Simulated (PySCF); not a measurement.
# Geometry relaxation, with input and output: BSi2H5O2

System: BSi2H5O2.
Method: PBE0-D3(BJ)/def2-SVP geometry optimisation, gas phase (PySCF 2.14.0).

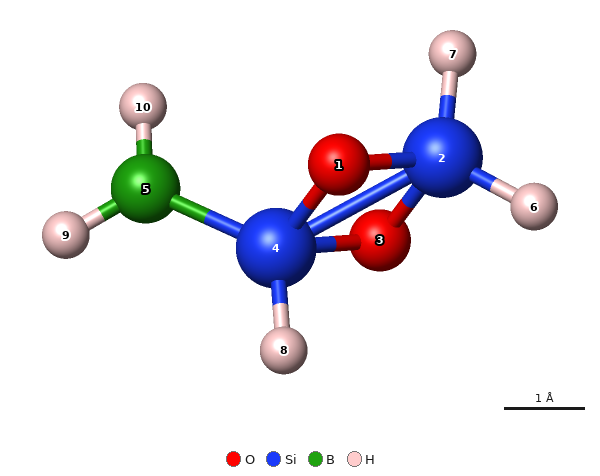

Fig. 1: The starting structure (ball-and-stick view, seen at a tilt; atoms are numbered from 1 in the order of the input).

### Input file
```
{"job": {"xc": "PBE0", "basis": "def2-SVP", "d3": "d3bj", "grid": 2, "kind": "geom", "shake": 0.01}, "charge": 0, "multiplicity": 1}
O      0.615716     0.596192     1.059182
Si     1.357180     1.129797    -0.328086
O      0.753428    -0.207715    -1.117729
Si     0.016262    -0.749753     0.279622
B     -1.954848    -0.771526     0.126718
H      2.794136     1.064323    -0.180099
H      0.750616     2.335302    -0.831567
H      0.825645    -1.848954     0.765322
H     -2.547445    -1.698744     0.515798
H     -2.569139     0.125496    -0.287686
```

The first line tells a small driver script what to run in PySCF; the rest is the geometry in Å.

Machine: 1 CPU thread, shared host.

Launched with:
```bash
OMP_NUM_THREADS=1 python <driver script> task.json out
```

### The program's output
```
step   0  E = -756.60024304  max force = 0.034530
step   1  E = -756.61293918  max force = 0.002247
step   2  E = -756.61304748  max force = 0.001363
step   3  E = -756.61313600  max force = 0.000976
step   4  E = -756.61316515  max force = 0.000826
step   5  E = -756.61318737  max force = 0.000599
step   6  E = -756.61319283  max force = 0.000273
optimisation converged
```

### Trajectory as extended XYZ (Å, eV, eV/Å), 7 frames, from step=0 to step=6
```
10
Properties=species:S:1:pos:R:3:forces:R:3 step=0 energy=-20588.14128
O     0.6157    0.5962    1.0592   -0.3141   0.9458   1.7652
Si    1.3572    1.1298   -0.3281   -0.1007  -0.3400   0.0047
O     0.7534   -0.2077   -1.1177    0.0983  -0.3845  -1.7756
Si    0.0163   -0.7498    0.2796    0.1838  -0.1637  -0.0653
B    -1.9548   -0.7715    0.1267    0.4578  -0.4105   0.3651
H     2.7941    1.0643   -0.1801    0.8671   0.3634  -0.1092
H     0.7506    2.3353   -0.8316   -0.0204   0.9888  -0.3569
H     0.8256   -1.8490    0.7653   -0.0624  -1.0785   0.3673
H    -2.5474   -1.6987    0.5158   -0.6795  -0.8448   0.2799
H    -2.5691    0.1255   -0.2877   -0.4297   0.9241  -0.4751
10
Properties=species:S:1:pos:R:3:forces:R:3 step=1 energy=-20588.48676
O     0.6176    0.6285    1.0890    0.0028   0.0107  -0.0898
Si    1.3666    1.1579   -0.3409   -0.0818  -0.0420   0.0387
O     0.7745   -0.2069   -1.1570    0.0318   0.0159   0.0857
Si    0.0442   -0.7651    0.2847    0.1156   0.0085  -0.0284
B    -1.9718   -0.8401    0.1661   -0.0231   0.0580   0.0687
H     2.8484    1.2214   -0.2460    0.0237  -0.0342  -0.0036
H     0.8332    2.4403   -0.8640   -0.0523   0.0401  -0.0115
H     0.7226   -1.9890    0.8001   -0.0316  -0.0411  -0.0101
H    -2.6232   -1.7808    0.5464   -0.0010  -0.0592  -0.0006
H    -2.5705    0.1081   -0.2768    0.0159   0.0432  -0.0490
10
Properties=species:S:1:pos:R:3:forces:R:3 step=2 energy=-20588.48970
O     0.6196    0.6245    1.0898    0.0020   0.0126  -0.0178
Si    1.3601    1.1577   -0.3408   -0.0423   0.0122   0.0101
O     0.7776   -0.2122   -1.1522    0.0258  -0.0106   0.0245
Si    0.0496   -0.7715    0.2886    0.0701   0.0045  -0.0158
B    -1.9671   -0.8322    0.1693   -0.0272   0.0144   0.0293
H     2.8432    1.2247   -0.2511    0.0008  -0.0109  -0.0082
H     0.8125    2.4379   -0.8631   -0.0194  -0.0057   0.0062
H     0.7237   -1.9999    0.8015   -0.0311  -0.0191  -0.0109
H    -2.6229   -1.7747    0.5432   -0.0004  -0.0068  -0.0032
H    -2.5548    0.1203   -0.2838    0.0216   0.0093  -0.0142
10
Properties=species:S:1:pos:R:3:forces:R:3 step=3 energy=-20588.49211
O     0.6245    0.6150    1.0934    0.0002  -0.0047   0.0473
Si    1.3474    1.1564   -0.3405    0.0161   0.0502  -0.0200
O     0.7864   -0.2249   -1.1450    0.0091  -0.0310  -0.0253
Si    0.0616   -0.7853    0.2954   -0.0122  -0.0135   0.0031
B    -1.9564   -0.8217    0.1740   -0.0150  -0.0173  -0.0248
H     2.8308    1.2407   -0.2632   -0.0109   0.0147  -0.0075
H     0.7712    2.4270   -0.8593    0.0044  -0.0241   0.0108
H     0.7264   -2.0208    0.8035   -0.0123   0.0029  -0.0041
H    -2.6346   -1.7542    0.5363    0.0120   0.0280   0.0065
H    -2.5159    0.1422   -0.2929    0.0088  -0.0051   0.0140
10
Properties=species:S:1:pos:R:3:forces:R:3 step=4 energy=-20588.49290
O     0.6278    0.6073    1.0962    0.0063  -0.0121   0.0425
Si    1.3410    1.1547   -0.3403    0.0237   0.0340  -0.0200
O     0.7925   -0.2335   -1.1422    0.0081  -0.0193  -0.0224
Si    0.0673   -0.7940    0.2977   -0.0336  -0.0084  -0.0003
B    -1.9505   -0.8157    0.1734    0.0010  -0.0134  -0.0247
H     2.8236    1.2549   -0.2705   -0.0070   0.0152  -0.0030
H     0.7486    2.4180   -0.8567    0.0018  -0.0138   0.0049
H     0.7266   -2.0328    0.8043   -0.0028   0.0050   0.0009
H    -2.6396   -1.7396    0.5353    0.0022   0.0208   0.0088
H    -2.4958    0.1552   -0.2957    0.0003  -0.0079   0.0133
10
Properties=species:S:1:pos:R:3:forces:R:3 step=5 energy=-20588.49351
O     0.6333    0.5966    1.0994    0.0115  -0.0121   0.0133
Si    1.3356    1.1522   -0.3404    0.0136   0.0025  -0.0083
O     0.8002   -0.2430   -1.1406    0.0065   0.0024  -0.0040
Si    0.0727   -0.8039    0.2985   -0.0308   0.0000  -0.0078
B    -1.9447   -0.8098    0.1718    0.0117   0.0002  -0.0072
H     2.8165    1.2739   -0.2786   -0.0011   0.0064   0.0025
H     0.7247    2.4071   -0.8535   -0.0047  -0.0014  -0.0013
H     0.7259   -2.0456    0.8044    0.0038   0.0027   0.0030
H    -2.6466   -1.7215    0.5376   -0.0037   0.0038   0.0080
H    -2.4762    0.1684   -0.2970   -0.0070  -0.0045   0.0019
10
Properties=species:S:1:pos:R:3:forces:R:3 step=6 energy=-20588.49366
O     0.6366    0.5921    1.0999    0.0096  -0.0062  -0.0017
Si    1.3354    1.1511   -0.3409    0.0034  -0.0079   0.0003
O     0.8025   -0.2452   -1.1413    0.0045   0.0081   0.0047
Si    0.0735   -0.8064    0.2972   -0.0140   0.0048  -0.0102
B    -1.9438   -0.8078    0.1714    0.0094   0.0039   0.0033
H     2.8156    1.2802   -0.2810    0.0010   0.0005   0.0030
H     0.7187    2.4037   -0.8523   -0.0060   0.0015  -0.0022
H     0.7249   -2.0489    0.8032    0.0023  -0.0005   0.0004
H    -2.6477   -1.7157    0.5422   -0.0044  -0.0011   0.0059
H    -2.4741    0.1712   -0.2970   -0.0058  -0.0032  -0.0035
```

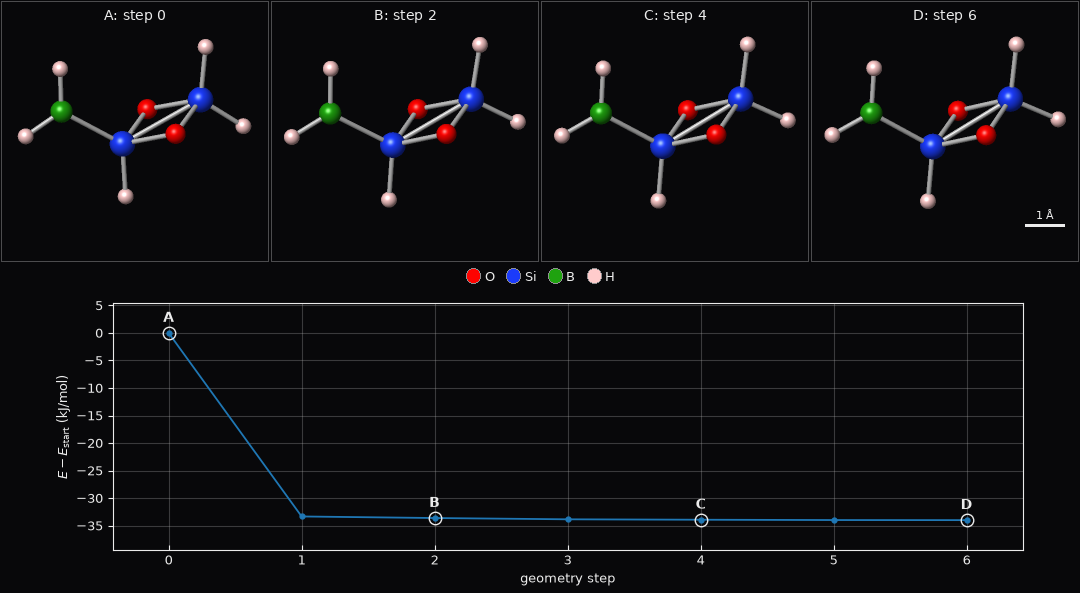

Fig. 2: Frames of the relaxation (ball-and-stick view, seen at a tilt) above the curves, on which the letters mark them (steps are counted from 0).

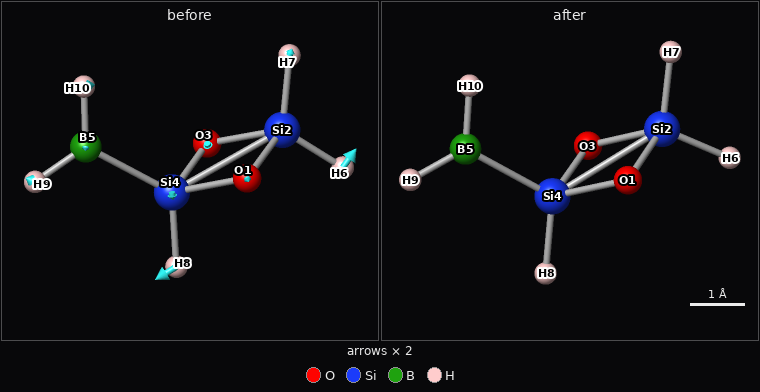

Fig. 3: Before (left) and after (right) the relaxation, at one scale (ball-and-stick view, seen at a tilt). The teal arrows give the displacements, magnified 2 times. The largest move after the best rigid fit is that of H8, 0.24 Å. Largest moves by element: H 0.24 Å, Si 0.08 Å, O 0.07 Å, B 0.04 Å. Among the contacts that change: Si2–H7 1.440 → 1.487 Å, B5–H10 1.164 → 1.208 Å, Si4–B5 1.977 → 2.021 Å, O1–Si4 1.667 → 1.708 Å. Among the angles that change: Si2–Si4–H8 111.6° → 122.5°, H6–Si2–H7 119.5° → 110.7°, B5–Si4–H8 125.1° → 117.2°. Over 6 geometry steps the energy falls by 34.0 kJ/mol. Largest force component: 1.8 eV/Å at the start, 0.014 eV/Å at the end. (Atoms are counted from 1 in the order of the input.)

### Key numbers

- outcome: converged
- total energy: −756.613193 hartree
- dipole moment: 0.64 D
- point group: C1
- wall time: 51 s
- peak memory: 0.53 GiB

Hardware used: one thread of Intel Xeon Platinum 8488C. The machine was shared with other jobs.
